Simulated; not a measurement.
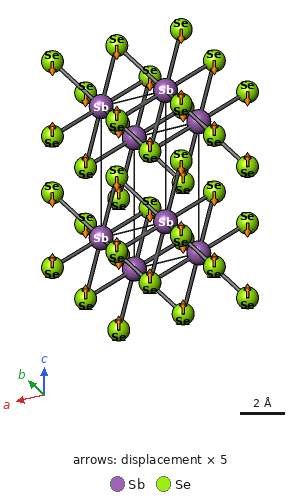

A relaxation of crystalline SbSe2 (a generated structure, set up in P4/mmm) (coarse preliminary run). The starting structure is drawn; orange arrows show the displacements (the part carried along by the change of the cell is left out), magnified 5 times.

Style: ball-and-stick. Shown: the cell of the calculation, from a free direction.

Method: DFT PBE, scalar-relativistic, plane waves, PAW.

Input file:
```yaml
crystal:
  lattice:
    - [3.36479602, 0.0, 0.0]
    - [0.0, 3.36479602, 0.0]
    - [0.0, 0.0, 6.97535484]
  atoms:
    - { symbol: Sb, position: [0.0, 0.0, 0.0] }
    - { symbol: Se, position: [0.5, 0.5, 0.28432271] }
    - { symbol: Se, position: [0.5, 0.5, 0.71567729] }
basis:
  ecutwfc: 420
kpoints:
  mp_grid: { grid: [6, 6, 4] }
hamiltonian:
  xc: pbe
scf:
  occupations: { method: gaussian, width: 0.1 }
  lower_state_search: "off"
output:
  forces: true
  stress: true
  eigenvalues: true
relax:
  adjacent_minimum: "off"
  f_tol: 0.04
  max_steps: 70
  cell: { stress_tol: 0.4 }
```

Launched with:
```bash
dft run input.yaml --threads 1 --pin off --max-ram 2560MiB --backend cpu --events-out ev --progress --plain --runs-dir out
```

**Which element moves most?**

Selenium: up to 0.16 Å, against 0.00 Å for antimony.

**Describe the change and its energy.**

The energy falls by 230 meV per atom in 7 accepted moves (10 points after the start). Largest force component: 0.59 eV/Å at the start, 0.0022 eV/Å at the end. Pressure: −1.64 GPa at the start and 0.17 GPa at the end. The line search rejected the trial step at point 8 of the run, counted from 0. The SCF was repeated twice at an unchanged geometry on a basis and grid sized afresh for the cell, which shifted the energy by 3.2 meV per atom at most. The largest moves relative to the cell, 0.16 Å, are those of Se2 and Se3. Se2 goes along −c. Sb stays in place. The volume changes by +3.6 %, with a = b 3.365 → 3.860 Å (+14.7 %), c 6.975 → 5.488 Å (−21.3 %). Some distances before and after: Se2–Se3 3.967 → 2.807 Å, Se2–Se3 (another image) 3.009 → 2.681 Å, Sb1–Se2 3.097 → 3.069 Å. Bond angles that change, for instance: Sb1–Se3–Sb1 100.4° → 125.6°, Sb1–Se3–Sb1 65.8° → 77.9°. The space group stays P4/mmm (No. 123).

Timing: the PBE cell relaxation behind this (3 atoms in its input) took 45 s of wall time on one thread of Arm Neoverse V1, with a peak memory of 0.38 GiB. The host was shared, so the time is rough. The program was a development build.
